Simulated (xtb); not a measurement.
## Run report: CH5BOSSi, geometry relaxation (part 1 of 2)

- system: CH5BOSSi
- method: GFN2-xTB (xtb 6.7.1)

The starting geometry was optimised with GFN2-xTB.

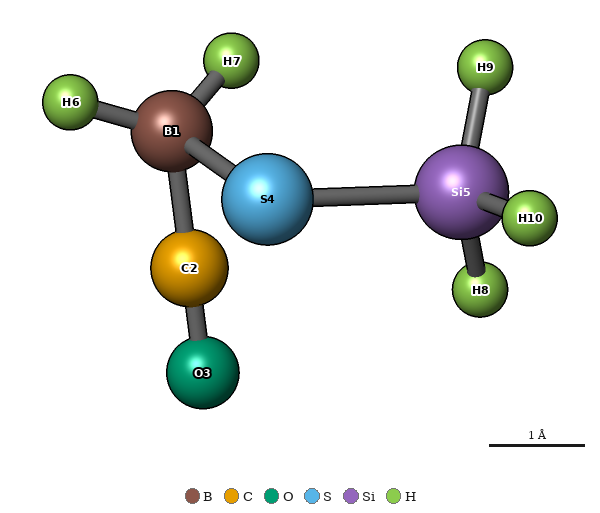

The input geometry (ball-and-stick view, seen at an oblique angle; atoms are numbered from 1 in the order of the input). Bond lengths as drawn: B–C 1.50 Å, B–H 1.17 Å, B–S 1.99 Å, C–O 1.15 Å, H–Si 1.45 to 1.46 Å and S–Si 2.16 Å.

Input file (in.coord)
```
$coord angs
    -0.9896200     1.1345900     0.5949100  B
    -1.6277900    -0.1604600     0.2019800  C
    -2.1426600    -1.1355700    -0.1370500  O
     0.2772000    -0.2735500     1.2084800  S
     1.4735000    -0.6982300    -0.5350200  Si
    -1.4639500     1.6664400     1.5259200  H
    -0.5556700     1.7840100    -0.2824900  H
     0.6415800    -1.4216000    -1.4914300  H
     1.9267600     0.5704300    -1.0881400  H
     2.5436600    -1.5172500     0.0057500  H
$end
```

File detailed.inp
```
$chrg 0
$spin 0
$end
```

Run on 1 thread of AMD EPYC (Zen 5), 176 GiB of memory available, shared host.

Command:
```bash
xtb in.coord --gfn 2 --wbo --dipole --input detailed.inp --opt loose > in.out
```

Log
```
* xtb version 6.7.1
   ID    Z sym.   atoms
    1    5 B      1
    2    6 C      2
    3    8 O      3
    4   16 S      4
    5   14 Si     5
    6    1 H      6-10

           -------------------------------------------------
          |                Calculation Setup                |
           -------------------------------------------------

          program call               : xtb in.coord --gfn 2 --wbo --dipole --input detailed.inp --opt loose
          coordinate file            : in.coord
          omp threads                :                     1

           -------------------------------------------------
          |                 G F N 2 - x T B                 |
           -------------------------------------------------

      * Hamiltonian:
        H0-scaling (s, p, d)           1.850000    2.230000    2.230000
        zeta-weighting                 0.500000
      * Dispersion:
        s8                             2.700000
        a1                             0.520000
        a2                             5.000000
        s9                             5.000000
      * Repulsion:
        kExp                           1.500000    1.000000
        rExp                           1.000000
      * Coulomb:
        alpha                          2.000000
        third order                    shell-resolved
        anisotropic                    true
        a3                             3.000000
        a5                             4.000000
        cn-shift                       1.200000
        cn-exp                         4.000000
        max-rad                        5.000000

          ...................................................
          :                      SETUP                      :
          :.................................................:
          :  # basis functions                  37          :
          :  # atomic orbitals                  35          :
          :  # shells                           17          :
          :  # electrons                        28          :
          :  max. iterations                   250          :
          :  Hamiltonian                  GFN2-xTB          :
          :  restarted?                      false          :
          :  GBSA solvation                  false          :
          :  PC potential                    false          :
          :  electronic temp.          300.0000000     K    :
          :  accuracy                    1.0000000          :
          :  -> integral cutoff          0.2500000E+02      :
          :  -> integral neglect         0.1000000E-07      :
          :  -> SCF convergence          0.1000000E-05 Eh   :
          :  -> wf. convergence          0.1000000E-03 e    :
          :  Broyden damping             0.4000000          :
          :  net charge                          0          :
          :  unpaired electrons                  0          :
          ...................................................

 iter      E             dE          RMSdq      gap      omega  full diag
   1    -14.9178196 -0.149178E+02  0.109E+01    4.67       0.0  T
   2    -15.1023756 -0.184556E+00  0.544E+00    2.87       1.0  T
   3    -15.1090927 -0.671708E-02  0.308E+00    3.13       1.0  T
   4    -15.1176941 -0.860135E-02  0.130E+00    2.73       1.0  T
   5    -15.1221622 -0.446810E-02  0.659E-01    2.93       1.0  T
   6    -15.1226536 -0.491411E-03  0.355E-01    2.89       1.0  T
   7    -15.1227375 -0.839502E-04  0.127E-01    2.86       1.0  T
   8    -15.1227372  0.337555E-06  0.742E-02    2.88       1.0  T
   9    -15.1227695 -0.323140E-04  0.242E-02    2.88       1.3  T
  10    -15.1227709 -0.137420E-05  0.105E-02    2.87       3.0  T
  11    -15.1227711 -0.253171E-06  0.274E-03    2.87      11.5  T
  12    -15.1227711  0.427224E-07  0.286E-03    2.87      11.1  T
  13    -15.1227712 -0.676735E-07  0.715E-04    2.87      44.2  T
  14    -15.1227712 -0.131332E-08  0.255E-04    2.87     123.8  T

   *** convergence criteria satisfied after 14 iterations ***

         #    Occupation            Energy/Eh            Energy/eV
      -------------------------------------------------------------
         1        2.0000           -0.7728317             -21.0298
       ...           ...                  ...                  ...
         8        2.0000           -0.4725151             -12.8578
         9        2.0000           -0.4602223             -12.5233
        10        2.0000           -0.4583986             -12.4737
        11        2.0000           -0.4489401             -12.2163
        12        2.0000           -0.4217701             -11.4769
        13        2.0000           -0.4083451             -11.1116
        14        2.0000           -0.3855247             -10.4907 (HOMO)
        15                         -0.2798972              -7.6164 (LUMO)
        16                         -0.2410374              -6.5590
        17                         -0.2171949              -5.9102
        18                         -0.2051040              -5.5812
        19                         -0.1993095              -5.4235
       ...                                ...                  ...
        35                          0.9716851              26.4409
      -------------------------------------------------------------
                  HL-Gap            0.1056275 Eh            2.8743 eV
             Fermi-level           -0.3327110 Eh           -9.0535 eV

 SCC (total)                   0 d,  0 h,  0 min,  0.005 sec
 SCC setup                      ...        0 min,  0.000 sec (  1.366%)
 Dispersion                     ...        0 min,  0.000 sec (  0.718%)
 classical contributions        ...        0 min,  0.000 sec (  0.305%)
 integral evaluation            ...        0 min,  0.001 sec ( 13.925%)
 iterations                     ...        0 min,  0.003 sec ( 57.701%)
 molecular gradient             ...        0 min,  0.001 sec ( 24.732%)
 printout                       ...        0 min,  0.000 sec (  1.098%)

         :::::::::::::::::::::::::::::::::::::::::::::::::::::
         ::                     SUMMARY                     ::
         :::::::::::::::::::::::::::::::::::::::::::::::::::::
         :: total energy             -14.982247427044 Eh    ::
         :: gradient norm              0.000947458309 Eh/a0 ::
         :: HOMO-LUMO gap              2.874269393908 eV    ::
         ::.................................................::
         :: SCC energy               -15.122764538271 Eh    ::
         :: -> isotropic ES            0.053884916469 Eh    ::
         :: -> anisotropic ES          0.003059944873 Eh    ::
         :: -> anisotropic XC          0.003460255166 Eh    ::
         :: -> dispersion             -0.007383899165 Eh    ::
         :: repulsion energy           0.140517111227 Eh    ::
         :: add. restraining           0.000000000000 Eh    ::
         :: total charge              -0.000000000000 e     ::
         :::::::::::::::::::::::::::::::::::::::::::::::::::::

      -----------------------------------------------------------
     |                   =====================                   |
     |                        A N C O P T                        |
     |                   =====================                   |
     |               Approximate Normal Coordinate               |
     |                Rational Function Optimizer                |
      -----------------------------------------------------------
      -----------------------------------------------------------
     |                   =====================                   |
     |                        A N C O P T                        |
     |                   =====================                   |
     |               Approximate Normal Coordinate               |
     |                Rational Function Optimizer                |
      -----------------------------------------------------------

          ...................................................
          :                      SETUP                      :
          :.................................................:
          :   optimization level             loose          :
          :   max. optcycles                   200          :
          :   ANC micro-cycles                  20          :
          :   degrees of freedom                24          :
          :.................................................:
          :   RF solver                   davidson          :
          :   write xtbopt.log                true          :
          :   linear?                        false          :
          :   energy convergence         0.5000000E-04 Eh   :
          :   grad. convergence          0.4000000E-02 Eh/α :
          :   maxmium RF displ.          1.0000000          :
          :   Hlow (freq-cutoff)         0.1000000E-01      :
          :   Hmax (freq-cutoff)         5.0000000          :
          :   S6 in model hess.         20.0000000          :
          ...................................................

generating ANC from exact Hessian ...
Using Lindh-Hessian (1995)
 Shifting diagonal of input Hessian by    1.0309026747189316E-002
 Lowest  eigenvalues of input Hessian
    0.000000    0.010000    0.000000    0.000000    0.000000    0.000000
    0.000000    0.010992    0.011557    0.015008    0.015652    0.019165
    0.023000    0.033227    0.037197    0.037815    0.039780    0.065681
 Highest eigenvalues
    0.495606    0.615391    0.638851    0.861754    0.901802    2.447900

........................................................................
.............................. CYCLE    1 ..............................
........................................................................

 iter      E             dE          RMSdq      gap      omega  full diag
   1    -15.1227712 -0.151228E+02  0.103E-04    2.87       0.0  T
   2    -15.1227712 -0.591545E-10  0.770E-05    2.87     410.7  T
   3    -15.1227712 -0.316653E-10  0.410E-05    2.87     771.8  T
     SCC iter.                  ...        0 min,  0.001 sec
     gradient                   ...        0 min,  0.001 sec
 * total energy  :   -14.9822474 Eh     change       -0.3162448E-09 Eh
   gradient norm :     0.0009453 Eh/α   predicted     0.0000000E+00 (-100.00%)
   displ. norm   :     0.0283884 α      lambda       -0.9201840E-05
   maximum displ.:     0.0228483 α      in ANC's #7, #1, #2, ...

   *** GEOMETRY OPTIMIZATION CONVERGED AFTER 1 ITERATIONS ***

------------------------------------------------------------------------
 total energy gain   :        -0.0000000 Eh       -0.0000 kcal/mol
 total RMSD          :         0.0000000 a0        0.0000 Å
 total power (kW/mol):        -0.0000008 (step)   -0.0002 (real)
------------------------------------------------------------------------

 ANCopt (total)                0 d,  0 h,  0 min,  0.003 sec
 optimizer setup                ...        0 min,  0.000 sec (  1.074%)
 model hessian                  ...        0 min,  0.000 sec ( 10.005%)
 ANC generation                 ...        0 min,  0.000 sec (  2.966%)
 coordinate transformation      ...        0 min,  0.000 sec (  0.238%)
 single point calculation       ...        0 min,  0.003 sec ( 78.611%)
 optimization log               ...        0 min,  0.000 sec (  1.015%)
 hessian update                 ...        0 min,  0.000 sec (  0.033%)
 rational function              ...        0 min,  0.000 sec (  2.504%)

================
 final structure:
================
$coord angs
       -0.98962000000000        1.13459000000000        0.59491000000000      B
       -1.62779000000000       -0.16046000000000        0.20198000000000      C
       -2.14266000000000       -1.13557000000000       -0.13705000000000      O
        0.27720000000000       -0.27355000000000        1.20848000000000      S
        1.47350000000000       -0.69823000000000       -0.53502000000000      Si
       -1.46395000000000        1.66644000000000        1.52592000000000      H
       -0.55567000000000        1.78401000000000       -0.28249000000000      H
        0.64158000000000       -1.42160000000000       -1.49143000000000      H
        1.92676000000000        0.57043000000000       -1.08814000000000      H
        2.54366000000000       -1.51725000000000        0.00575000000000      H
$end

 Bond Distances (Angstroems)
```

Timing: the xtb run behind this (10 atoms in its input) needed 0.03 s on one thread of AMD EPYC 9R45 (Zen 5). The machine was shared with other jobs, which can slow a run.
